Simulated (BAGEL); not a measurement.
# CH3Cl3Si (methyltrichlorosilane): HF/3-21G (density fitting with cc-pvqz-jkfit)

What is the energy change on altering one bond length of CH3Cl3Si (methyltrichlorosilane) at HF/3-21G (density fitting with cc-pvqz-jkfit)? 

The calculation is run with BAGEL 1.2.2.

## (1) The system as given

CH3Cl3Si has 8 atoms, charge 0, and is taken as a singlet. As SMILES, `C[Si](Cl)(Cl)Cl`. The coordinates come from a PBE0-D4/def2-TZVP relaxation.

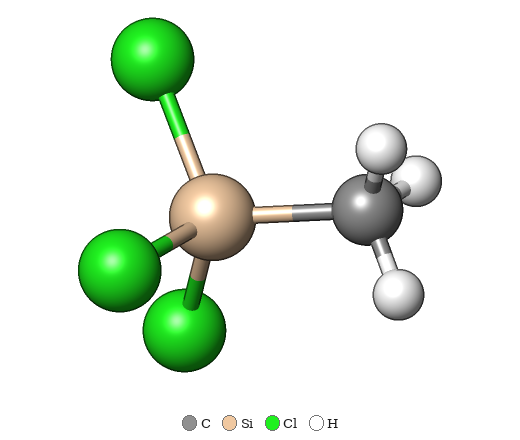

The structure, seen from a chosen angle (carbon grey, silicon light orange, chlorine green, hydrogen white).

## (2) The energy at HF/3-21G (density fitting with cc-pvqz-jkfit)

input.json reads:

```json
{ "bagel" : [

{
  "title" : "molecule",
  "basis" : "3-21g",
  "df_basis" : "cc-pvqz-jkfit",
  "angstrom" : "true",
  "geometry" : [
    { "atom" : "C", "xyz" : [   -0.728900,   -0.279600,    0.686100 ] },
    { "atom" : "Si", "xyz" : [    0.568900,    0.197900,   -0.528700 ] },
    { "atom" : "Cl", "xyz" : [    2.360400,   -0.640000,   -0.033600 ] },
    { "atom" : "Cl", "xyz" : [    0.065900,   -0.429500,   -2.402200 ] },
    { "atom" : "Cl", "xyz" : [    0.801200,    2.223000,   -0.573800 ] },
    { "atom" : "H", "xyz" : [   -0.844500,   -1.365200,    0.700800 ] },
    { "atom" : "H", "xyz" : [   -0.448300,    0.061100,    1.684800 ] },
    { "atom" : "H", "xyz" : [   -1.682600,    0.175200,    0.410800 ] }
  ]
},
{
  "title" : "hf"
},
{
  "title" : "print",
  "file" : "orbitals.molden",
  "orbitals" : "true"
}

]}
```

Command:

```console
BAGEL_NUM_THREADS=1 BAGEL input.json > input.out
```

What it wrote:

```text
* using 1 threads per process

  ===============================================================
  ===============================================================

  *** Geometry ***

  { "atom" : "C", "xyz" : [     -1.377421,     -0.528367,      1.296541 ] },
  { "atom" : "Si", "xyz" : [      1.075065,      0.373977,     -0.999098 ] },
  { "atom" : "Cl", "xyz" : [      4.460510,     -1.209425,     -0.063495 ] },
  { "atom" : "Cl", "xyz" : [      0.124533,     -0.811637,     -4.539500 ] },
  { "atom" : "Cl", "xyz" : [      1.514049,      4.200861,     -1.084325 ] },
  { "atom" : "H", "xyz" : [     -1.595874,     -2.579854,      1.324320 ] },
  { "atom" : "H", "xyz" : [     -0.847164,      0.115462,      3.183811 ] },
  { "atom" : "H", "xyz" : [     -3.179653,      0.331080,      0.776299 ] },

  Number of auxiliary basis functions:      851

  Since a DF basis is specified, we compute 2- and 3-index integrals:
    o Being stored without compression. Storage requirement is 0.031 GB

  Number of basis functions:       67
  Number of electrons      :       74

    * METHOD: MOLECULE                             0.59

  *** RHF ***

  === Nuclear Repulsion ===
   440.2973336455

      * DIIS with orbital gradients will be used.

  === RHF iteration (3-21g) ===
      0      -1698.72370936          0.01145271           0.16
      1      -1698.81500924          0.00379876           0.15
      2      -1698.82537178          0.00059843           0.16
      3      -1698.82574135          0.00007241           0.21
      4      -1698.82574998          0.00002608           0.15
      5      -1698.82575067          0.00000500           0.14
      6      -1698.82575071          0.00000125           0.16
      7      -1698.82575071          0.00000033           0.18
      8      -1698.82575071          0.00000010           0.16
      9      -1698.82575071          0.00000003           0.18
     10      -1698.82575071          0.00000001           0.15
    * SCF iteration converged.

    * Permanent dipole moment:
           (    0.929035,     0.342101,    -0.869511) a.u.

    * METHOD: HF                                   2.08

    * METHOD: PRINT                                0.01

  ===============================================================
```

Wall time 3.6 s (1 thread of Intel Xeon 6975P-C (Granite Rapids), shared host); peak memory 0.17 GiB.

## (3) The distorted shape at the same level

hf.json reads:

```json
{ "bagel" : [

{
  "title" : "molecule",
  "basis" : "3-21g",
  "df_basis" : "cc-pvqz-jkfit",
  "angstrom" : true,
  "geometry" : [
    { "atom" : "C", "xyz" : [   -0.326503,    0.222316,    2.184889 ] },
    { "atom" : "Si", "xyz" : [    0.971297,    0.699816,    0.970089 ] },
    { "atom" : "Cl", "xyz" : [    2.762797,   -0.138084,    1.465189 ] },
    { "atom" : "Cl", "xyz" : [    0.065900,   -0.429500,   -2.402200 ] },
    { "atom" : "Cl", "xyz" : [    1.203597,    2.724916,    0.924989 ] },
    { "atom" : "H", "xyz" : [   -0.442103,   -0.863284,    2.199589 ] },
    { "atom" : "H", "xyz" : [   -0.045903,    0.563016,    3.183589 ] },
    { "atom" : "H", "xyz" : [   -1.280203,    0.677116,    1.909589 ] }
  ]
},
{ "title" : "hf" },
{ "title" : "print", "file" : "orbitals.molden", "orbitals" : true }

]}
```

Command:

```console
BAGEL_NUM_THREADS=1 BAGEL hf.json > hf.out
```

What it wrote:

```text
* using 1 threads per process

  ===============================================================
  ===============================================================

  *** Geometry ***

  { "atom" : "C", "xyz" : [     -0.617001,      0.420116,      4.128842 ] },
  { "atom" : "Si", "xyz" : [      1.835485,      1.322461,      1.833203 ] },
  { "atom" : "Cl", "xyz" : [      5.220930,     -0.260941,      2.768806 ] },
  { "atom" : "Cl", "xyz" : [      0.124533,     -0.811637,     -4.539500 ] },
  { "atom" : "Cl", "xyz" : [      2.274469,      5.149345,      1.747976 ] },
  { "atom" : "H", "xyz" : [     -0.835454,     -1.631370,      4.156621 ] },
  { "atom" : "H", "xyz" : [     -0.086744,      1.063946,      6.016111 ] },
  { "atom" : "H", "xyz" : [     -2.419233,      1.279564,      3.608600 ] },

  Number of auxiliary basis functions:      851

  Since a DF basis is specified, we compute 2- and 3-index integrals:
    o Being stored without compression. Storage requirement is 0.031 GB

  Number of basis functions:       67
  Number of electrons      :       74

    * METHOD: MOLECULE                             0.71

  *** RHF ***

  === Nuclear Repulsion ===
   377.6722794062

      * DIIS with orbital gradients will be used.

  === RHF iteration (3-21g) ===
      0      -1698.50225428          0.01265520           0.19
      1      -1698.58378840          0.01031846           0.17
      2      -1698.68300281          0.00162262           0.17
      3      -1698.68627105          0.00053770           0.15
      4      -1698.68658588          0.00010669           0.15
      5      -1698.68661032          0.00002907           0.18
      6      -1698.68661211          0.00001003           0.17
      7      -1698.68661230          0.00000468           0.16
      8      -1698.68661233          0.00000094           0.19
      9      -1698.68661233          0.00000033           0.19
     10      -1698.68661233          0.00000013           0.17
     11      -1698.68661233          0.00000007           0.17
     12      -1698.68661233          0.00000004           0.17
     13      -1698.68661233          0.00000002           0.19
     14      -1698.68661233          0.00000001           0.17
     15      -1698.68661233          0.00000000           0.19
    * SCF iteration converged.

    * Permanent dipole moment:
           (    0.208031,    -0.558337,    -3.560744) a.u.

    * METHOD: HF                                   3.10

    * METHOD: PRINT                                0.01

  ===============================================================
```

It took 4.8 s on 1 thread of Intel Xeon 6975P-C (Granite Rapids), shared host; peak memory 0.17 GiB.

## (4) What came out

At HF/3-21G (density fitting with cc-pvqz-jkfit):

| quantity | value |
| --- | --- |
| first shape: total energy | -1698.82575 Eh |
| first shape: dipole moment | 3.35 D |
| first shape: HOMO energy | -12.96 eV |
| first shape: LUMO energy | 3.39 eV |
| first shape: HOMO–LUMO gap | 16.35 eV |
| distorted shape: total energy | -1698.68661 Eh |
| distorted shape: dipole moment | 9.18 D |
| distorted shape: HOMO energy | -9.46 eV |
| distorted shape: LUMO energy | -2.73 eV |
| distorted shape: HOMO–LUMO gap | 6.72 eV |
| energy change with the Si2–Cl4 bond stretched from 2.039 to 3.670 Å | 3.786 eV |

One bond (distorted shape) is far stretched, which a spin-restricted single reference describes badly; a broken-symmetry solution may lie lower. With the Si2–Cl4 bond stretched from 2.039 to 3.670 Å the energy rises by 3.79 eV (365 kJ/mol). The first shape isn't relaxed at this level, so the change isn't measured from a minimum. A restricted reference can't describe the breaking bond well at this length.
